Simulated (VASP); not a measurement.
# Single-point calculation of BN

System: BN (2 atoms in the cell).
Method: DFT, plane waves, PAW, settings varied from a r2SCAN run (VASP 6.6.1).

The structure was built on a prototype by a generator. The geometry comes from this level: r2SCAN (a point of a series of strains).

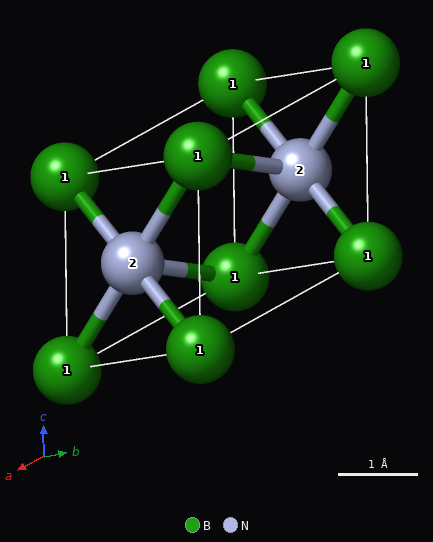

*The structure as given in the input (ball-and-stick view of the reduced cell, seen at an oblique angle; atoms are numbered from 1 in the order of the input).*

## INCAR
```
ENCUT = 520.000000
EDIFF = 1.00e-07
ALGO = Normal
METAGGA = R2SCAN
PREC = Accurate
IBRION = -1
ISIF = 2
NSW = 0
LASPH = .TRUE.
LCHARG = .FALSE.
LWAVE = .FALSE.
LREAL = .FALSE.
ISMEAR = -5
SIGMA = 0.01
NBANDS = 28
NELM = 98
```

## KPOINTS
```
KPOINTS created by Atomic Simulation Environment
0
Gamma
12 12 12
0 0 0
```

## POSCAR
```
B  N
 1.0000000000000000
     0.0000000000000000    1.7786474624999999    1.7458259350000001
     1.7786474624999999    0.0000000000000000    1.7458259350000001
     1.7786474624999999    1.7786474624999999    0.0000000000000000
 B   N
   1   1
Cartesian
  0.0000000000000000  0.0000000000000000  0.0000000000000000
  1.7786474624999999  1.7786474624999999  1.7458259350000001
```

Run on 1 CPU thread, shared host.

Launched with:
```bash
mpirun -np 1 vasp_std
```

## OSZICAR
```
N       E                     dE             d eps       ncg     rms          rms(c)
DAV:   1     0.268643789179E+02    0.26864E+02   -0.41274E+03  9316   0.296E+02
DAV:   2    -0.178502073746E+02   -0.44715E+02   -0.42663E+02 11372   0.103E+02
DAV:   3    -0.186593684166E+02   -0.80916E+00   -0.80595E+00 10768   0.121E+01
DAV:   4    -0.186597880420E+02   -0.41963E-03   -0.41960E-03 10528   0.276E-01
DAV:   5    -0.186597881034E+02   -0.61432E-07   -0.66161E-07 10668   0.395E-03    0.610E+00
DAV:   6    -0.153456894529E+02    0.33141E+01   -0.23272E+00  9788   0.345E+00    0.264E+00
DAV:   7    -0.153949938734E+02   -0.49304E-01   -0.12323E-01 10980   0.123E+00    0.154E+00
DAV:   8    -0.154132052331E+02   -0.18211E-01   -0.18204E-02 10116   0.526E-01    0.202E-01
DAV:   9    -0.154129589931E+02    0.24624E-03   -0.25673E-03 10712   0.120E-01    0.620E-02
DAV:  10    -0.154129610535E+02   -0.20604E-05   -0.24238E-04 10276   0.500E-02    0.189E-02
DAV:  11    -0.154129609594E+02    0.94119E-07   -0.11778E-05 11208   0.116E-02    0.392E-03
DAV:  12    -0.154129610580E+02   -0.98602E-07   -0.16352E-07 10072   0.190E-03
   1 F= -.15412961E+02 E0= -.15412961E+02  d E =0.000000E+00
```

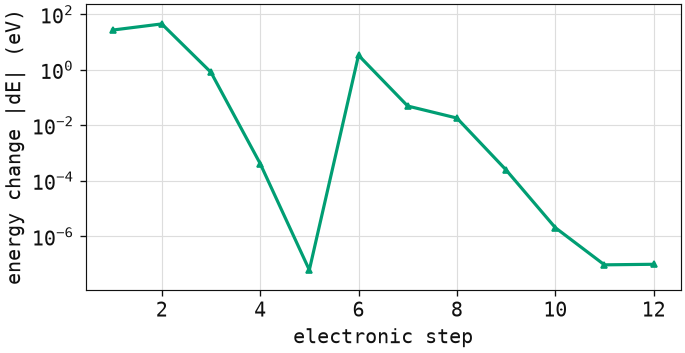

*Convergence of the self-consistent field: energy change |dE| against the electronic step.*

It takes 12 electronic steps. The density is held fixed in the first few steps, and dE rises again when its update begins.

## Parts of OUTCAR
```
k-points           NKPTS =    163   k-points in BZ     NKDIM =    163   number of bands    NBANDS=     28

   NELECT =       8.0000    total number of electrons

   dimension x,y,z NGX =    20 NGY =   20 NGZ =   20
   dimension x,y,z NGXF=    40 NGYF=   40 NGZF=   40

  energy-cutoff  :      520.00
  volume of cell :       11.05
      direct lattice vectors                 reciprocal lattice vectors
     0.000000000  1.778647462  1.745825935    -0.281112480  0.281112480  0.286397395
     1.778647462  0.000000000  1.745825935     0.281112480 -0.281112480  0.286397395
     1.778647462  1.778647462  0.000000000     0.281112480  0.281112480 -0.286397395

 k-points in reciprocal lattice and weights: KPOINTS created by Atomic Simulation Env
   0.00000000  0.00000000  0.00000000       0.001
   0.08333333  0.00000000  0.00000000       0.005
   0.16666667  0.00000000  0.00000000       0.005
   0.25000000  0.00000000  0.00000000       0.005
   0.33333333  0.00000000  0.00000000       0.005
   0.41666667 -0.00000000  0.00000000       0.005
   0.50000000  0.00000000  0.00000000       0.002
   0.08333333  0.08333333  0.00000000       0.001
   0.16666667  0.08333333  0.00000000       0.005
   0.25000000  0.08333333  0.00000000       0.005
   0.33333333  0.08333333  0.00000000       0.005
   0.41666667  0.08333333  0.00000000       0.005
   0.50000000  0.08333333  0.00000000       0.005
  -0.41666667  0.08333333  0.00000000       0.005
  -0.33333333  0.08333333  0.00000000       0.005
  -0.25000000  0.08333333  0.00000000       0.005
  -0.16666667  0.08333333  0.00000000       0.005
  -0.08333333  0.08333333  0.00000000       0.002
   0.16666667  0.16666667  0.00000000       0.001
   0.25000000  0.16666667  0.00000000       0.005
   0.33333333  0.16666667  0.00000000       0.005
   0.41666667  0.16666667  0.00000000       0.005
   0.50000000  0.16666667  0.00000000       0.005
  -0.41666667  0.16666667  0.00000000       0.005
  -0.33333333  0.16666667  0.00000000       0.005
  -0.25000000  0.16666667  0.00000000       0.005
  -0.16666667  0.16666667  0.00000000       0.002
   0.25000000  0.25000000  0.00000000       0.001
   0.33333333  0.25000000  0.00000000       0.005
   0.41666667  0.25000000  0.00000000       0.005
   0.50000000  0.25000000  0.00000000       0.005
  -0.41666667  0.25000000  0.00000000       0.005
  -0.33333333  0.25000000  0.00000000       0.005
  -0.25000000  0.25000000  0.00000000       0.002
   0.33333333  0.33333333  0.00000000       0.001
   0.41666667  0.33333333  0.00000000       0.005
   0.50000000  0.33333333  0.00000000       0.005
  -0.41666667  0.33333333  0.00000000       0.005
  -0.33333333  0.33333333  0.00000000       0.002
   0.41666667  0.41666667  0.00000000       0.001
   0.50000000  0.41666667  0.00000000       0.005
  -0.41666667  0.41666667  0.00000000       0.002
   0.50000000  0.50000000  0.00000000       0.001
   0.08333333  0.00000000  0.08333333       0.002
   0.16666667 -0.00000000  0.08333333       0.009
   0.25000000  0.00000000  0.08333333       0.009
   0.33333333  0.00000000  0.08333333       0.009
   0.41666667  0.00000000  0.08333333       0.009
   0.50000000 -0.00000000  0.08333333       0.009
  -0.41666667 -0.00000000  0.08333333       0.009
  -0.33333333  0.00000000  0.08333333       0.009
  -0.25000000  0.00000000  0.08333333       0.009
  -0.16666667 -0.00000000  0.08333333       0.009
  -0.08333333 -0.00000000  0.08333333       0.005
   0.25000000  0.16666667  0.08333333       0.005
   0.33333333  0.16666667  0.08333333       0.009
   0.41666667  0.16666667  0.08333333       0.009
   0.50000000  0.16666667  0.08333333       0.009
  -0.41666667  0.16666667  0.08333333       0.009
  -0.33333333  0.16666667  0.08333333       0.009
  -0.25000000  0.16666667  0.08333333       0.009
  -0.16666667  0.16666667  0.08333333       0.009
  -0.08333333  0.16666667  0.08333333       0.005
   0.33333333  0.25000000  0.08333333       0.005
   0.41666667  0.25000000  0.08333333       0.009
   0.50000000  0.25000000  0.08333333       0.009
  -0.41666667  0.25000000  0.08333333       0.009
  -0.33333333  0.25000000  0.08333333       0.009
  -0.25000000  0.25000000  0.08333333       0.009
  -0.16666667  0.25000000  0.08333333       0.005
   0.41666667  0.33333333  0.08333333       0.005
   0.50000000  0.33333333  0.08333333       0.009
  -0.41666667  0.33333333  0.08333333       0.009
  -0.33333333  0.33333333  0.08333333       0.009
  -0.25000000  0.33333333  0.08333333       0.005
   0.50000000  0.41666667  0.08333333       0.005
  -0.41666667  0.41666667  0.08333333       0.009
  -0.33333333  0.41666667  0.08333333       0.005
  -0.41666667  0.50000000  0.08333333       0.002
   0.16666667  0.00000000  0.16666667       0.002
   0.25000000  0.00000000  0.16666667       0.009
   0.33333333  0.00000000  0.16666667       0.009
   0.41666667  0.00000000  0.16666667       0.009
   0.50000000  0.00000000  0.16666667       0.009
  -0.41666667  0.00000000  0.16666667       0.009
  -0.33333333 -0.00000000  0.16666667       0.009
  -0.25000000 -0.00000000  0.16666667       0.009
  -0.16666667  0.00000000  0.16666667       0.005
   0.25000000  0.08333333  0.16666667       0.005
   0.33333333  0.08333333  0.16666667       0.009
   0.41666667  0.08333333  0.16666667       0.009
   0.50000000  0.08333333  0.16666667       0.009
  -0.41666667  0.08333333  0.16666667       0.005
   0.41666667  0.25000000  0.16666667       0.005
   0.50000000  0.25000000  0.16666667       0.009
  -0.41666667  0.25000000  0.16666667       0.009
  -0.33333333  0.25000000  0.16666667       0.009
  -0.25000000  0.25000000  0.16666667       0.009
  -0.16666667  0.25000000  0.16666667       0.009
  -0.08333333  0.25000000  0.16666667       0.005
   0.50000000  0.33333333  0.16666667       0.005
  -0.41666667  0.33333333  0.16666667       0.009
  -0.33333333  0.33333333  0.16666667       0.009
  -0.25000000  0.33333333  0.16666667       0.009
  -0.16666667  0.33333333  0.16666667       0.005
  -0.41666667  0.41666667  0.16666667       0.005
  -0.33333333  0.41666667  0.16666667       0.009
  -0.25000000  0.41666667  0.16666667       0.005
  -0.33333333  0.50000000  0.16666667       0.002
   0.25000000  0.00000000  0.25000000       0.002
   0.33333333  0.00000000  0.25000000       0.009
   0.41666667  0.00000000  0.25000000       0.009
   0.50000000  0.00000000  0.25000000       0.009
  -0.41666667 -0.00000000  0.25000000       0.009
  -0.33333333  0.00000000  0.25000000       0.009
  -0.25000000 -0.00000000  0.25000000       0.005
   0.33333333  0.08333333  0.25000000       0.005
   0.41666667  0.08333333  0.25000000       0.009
   0.50000000  0.08333333  0.25000000       0.009
  -0.41666667  0.08333333  0.25000000       0.009
  -0.33333333  0.08333333  0.25000000       0.009
  -0.25000000  0.08333333  0.25000000       0.009
  -0.16666667  0.08333333  0.25000000       0.005
  -0.41666667  0.33333333  0.25000000       0.005
  -0.33333333  0.33333333  0.25000000       0.009
  -0.25000000  0.33333333  0.25000000       0.009
  -0.16666667  0.33333333  0.25000000       0.009
  -0.08333333  0.33333333  0.25000000       0.005
  -0.33333333  0.41666667  0.25000000       0.005
  -0.25000000  0.41666667  0.25000000       0.009
  -0.16666667  0.41666667  0.25000000       0.005
  -0.25000000  0.50000000  0.25000000       0.002
   0.33333333  0.00000000  0.33333333       0.002
   0.41666667 -0.00000000  0.33333333       0.009
   0.50000000  0.00000000  0.33333333       0.009
  -0.41666667  0.00000000  0.33333333       0.009
  -0.33333333  0.00000000  0.33333333       0.005
   0.41666667  0.08333333  0.33333333       0.005
   0.50000000  0.08333333  0.33333333       0.009
  -0.41666667  0.08333333  0.33333333       0.009
  -0.33333333  0.08333333  0.33333333       0.009
  -0.25000000  0.08333333  0.33333333       0.005
   0.50000000  0.16666667  0.33333333       0.005
  -0.41666667  0.16666667  0.33333333       0.009
  -0.33333333  0.16666667  0.33333333       0.005
  -0.25000000  0.41666667  0.33333333       0.005
  -0.16666667  0.41666667  0.33333333       0.009
  -0.08333333  0.41666667  0.33333333       0.005
  -0.16666667  0.50000000  0.33333333       0.002
   0.41666667  0.00000000  0.41666667       0.002
   0.50000000  0.00000000  0.41666667       0.009
  -0.41666667  0.00000000  0.41666667       0.005
   0.50000000  0.08333333  0.41666667       0.005
  -0.41666667  0.08333333  0.41666667       0.009
  -0.33333333  0.08333333  0.41666667       0.005
  -0.41666667  0.16666667  0.41666667       0.005
  -0.33333333  0.16666667  0.41666667       0.009
  -0.25000000  0.16666667  0.41666667       0.005
  -0.08333333  0.50000000  0.41666667       0.002
   0.50000000  0.00000000  0.50000000       0.001
  -0.41666667  0.08333333  0.50000000       0.002
  -0.33333333  0.16666667  0.50000000       0.002
  -0.25000000  0.25000000  0.50000000       0.001

 E-fermi :  10.1519

 k-point     1 :       0.0000    0.0000    0.0000
  band No.  band energies     occupation
      1     -13.3520      2.00000
      2       8.6483      2.00000
      3       9.0898      2.00000
      4       9.0898      2.00000
      5      18.8638      0.00000
      6      22.2688      0.00000
      7      22.2688      0.00000
      8      23.2900      0.00000
      9      28.9440      0.00000
     10      28.9440      0.00000
     11      29.2460      0.00000
     12      35.5031      0.00000
     13      37.0408      0.00000
     14      37.9184      0.00000
     15      47.4654      0.00000
     16      67.9809      0.00000
     17      67.9809      0.00000
     18      69.0337      0.00000
     19      81.8726      0.00000
     20      83.5417      0.00000
     21      83.5417      0.00000
     22      83.8580      0.00000
     23      83.8580      0.00000
     24      85.6728      0.00000
     25      88.7132      0.00000
     26      88.7132      0.00000
     27      88.8172      0.00000
     28      89.7254      0.00000

 k-point     2 :       0.0833    0.0000    0.0000
  band No.  band energies     occupation
      1     -13.1533      2.00000
      2       8.0049      2.00000
      3       8.8464      2.00000
      4       9.0598      2.00000
      5      19.1676      0.00000
      6      21.5805      0.00000
      7      21.8587      0.00000
      8      22.7863      0.00000
      9      28.5810      0.00000
     10      29.4655      0.00000
     11      29.6449      0.00000
     12      37.4923      0.00000
     13      38.0966      0.00000
     14      38.9916      0.00000
     15      47.3161      0.00000
     16      66.9047      0.00000
     17      67.5051      0.00000
     18      68.3101      0.00000
     19      79.5416      0.00000
     20      80.2979      0.00000
     21      82.6247      0.00000
     22      83.2290      0.00000
     23      84.3728      0.00000
     24      86.1224      0.00000
     25      86.8555      0.00000
     26      87.5116      0.00000
     27      89.3253      0.00000
     28      95.3539      0.00000

 k-point     3 :       0.1667    0.0000    0.0000
  band No.  band energies     occupation
      1     -12.5627      2.00000
      2       5.8839      2.00000
      3       8.8149      2.00000
      4       8.9968      2.00000
      5      19.3060      0.00000
      6      20.0117      0.00000
      7      20.5545      0.00000
      8      22.4224      0.00000
      9      28.4339      0.00000
     10      30.9356      0.00000
     11      31.0343      0.00000
     12      40.7921      0.00000
     13      41.6839      0.00000
     14      41.9537      0.00000
     15      46.7515      0.00000
     16      64.6699      0.00000
     17      65.4922      0.00000
     18      65.9905      0.00000
     19      76.2025      0.00000
     20      76.2451      0.00000
     21      81.3709      0.00000
     22      81.4341      0.00000
     23      82.8363      0.00000
     24      86.7791      0.00000
     25      87.9605      0.00000
     26      90.1271      0.00000
     27      90.5867      0.00000
     28      99.7144      0.00000

 k-point     4 :       0.2500    0.0000    0.0000
  band No.  band energies     occupation
      1     -11.6016      2.00000
      2       3.1952      2.00000
      3       8.8664      2.00000
      4       8.9564      2.00000
      5      18.2718      0.00000
      6      18.4554      0.00000
      7      19.0607      0.00000
      8      22.8995      0.00000
      9      29.1974      0.00000
     10      33.2236      0.00000
     11      33.2304      0.00000
     12      44.3032      0.00000
     13      44.5396      0.00000
     14      45.7889      0.00000
     15      47.9049      0.00000
     16      61.1613      0.00000
     17      61.6200      0.00000
     18      64.0621      0.00000
     19      73.5202      0.00000
     20      74.2414      0.00000
     21      79.6963      0.00000
     22      79.8655      0.00000
     23      80.9893      0.00000
     24      87.9908      0.00000
     25      89.1367      0.00000
     26      91.4780      0.00000
     27      93.2481      0.00000
     28      97.7268      0.00000

 k-point     5 :       0.3333    0.0000    0.0000
  band No.  band energies     occupation
      1     -10.3295      2.00000
      2       0.4698      2.00000
      3       8.9759      2.00000
      4       8.9903      2.00000
      5      16.7707      0.00000
      6      17.0506      0.00000
      7      18.1702      0.00000
      8      23.4428      0.00000
      9      30.7245      0.00000
     10      36.1260      0.00000
     11      36.2097      0.00000
     12      42.9293      0.00000
     13      47.5221      0.00000
     14      48.3214      0.00000
     15      54.3006      0.00000
     16      57.5426      0.00000
     17      57.7272      0.00000
     18      64.0613      0.00000
     19      70.3112      0.00000
     20      71.3735      0.00000
     21      77.9650      0.00000
     22      79.7627      0.00000
     23      80.7175      0.00000
     24      87.7005      0.00000
     25      89.8588      0.00000
     26      90.8459      0.00000
     27      93.3597      0.00000
     28      94.2677      0.00000

 [... the levels of 157 k-points are left out ...]

 k-point   163 :      -0.2500    0.2500    0.5000
  band No.  band energies     occupation
      1      -5.4406      2.00000
      2       0.4312      2.00000
      3       0.4312      2.00000
      4       2.4504      2.00000
      5      17.3683      0.00000
      6      18.3637      0.00000
      7      24.7379      0.00000
      8      24.7379      0.00000
      9      30.9089      0.00000
     10      30.9089      0.00000
     11      49.2785      0.00000
     12      51.2813      0.00000
     13      51.2813      0.00000
     14      54.2650      0.00000
     15      55.0243      0.00000
     16      55.1146      0.00000
     17      56.9733      0.00000
     18      62.2514      0.00000
     19      67.7865      0.00000
     20      67.7865      0.00000
     21      75.7994      0.00000
     22      75.7994      0.00000
     23      77.9584      0.00000
     24      81.8293      0.00000
     25      81.8959      0.00000
     26      81.8959      0.00000
     27      82.0348      0.00000
     28      83.8358      0.00000

  Total       -0.9753465     -0.9753465     -0.7870422      0.0000000      0.0000000     -0.0000000
  in kB     -141.4681973   -141.4681973   -114.1557762      0.0000000      0.0000000     -0.0000000
  external PRESSURE =    -132.3640569 kB  Pullay stress =       0.0000000 kB

 POSITION                                       TOTAL-FORCE (eV/Angst)
 -----------------------------------------------------------------------------------
      0.00000      0.00000      0.00000        -0.000000      0.000000      0.000000
      1.77865      1.77865      1.74583         0.000000     -0.000000     -0.000000
 -----------------------------------------------------------------------------------
    total drift:                                0.000000      0.000000      0.000000

  FREE ENERGIE OF THE ION-ELECTRON SYSTEM (eV)
  ---------------------------------------------------
  free  energy   TOTEN  =       -15.4129610580 eV

  energy  without entropy=      -15.4129610580  energy(sigma->0) =      -15.41296106
```

## Summary

| quantity | value |
| --- | --- |
| outcome | converged |
| space group (tolerance 0.01 Å) | I4/mmm (139) |
| electrons treated | 8 |
| free energy | −15.4130 eV |
| Fermi energy | 10.152 eV |
| band gap | 0.76 eV |
| pressure | −13.24 GPa |
| largest force (length of the vector) | under 0.001 eV/Å |
| wall time | 79 s |
| peak memory | 0.16 GiB |

## Remarks

Settings chosen away from the usual ones: ISMEAR = -5; SIGMA = 0.01; NBANDS changed; NELM = 98. The cell is under a tension of 13.2 GPa at this level, so it is not at its equilibrium volume.

Hardware: one MPI rank of Intel Xeon 6975P-C. The machine was shared with other jobs.
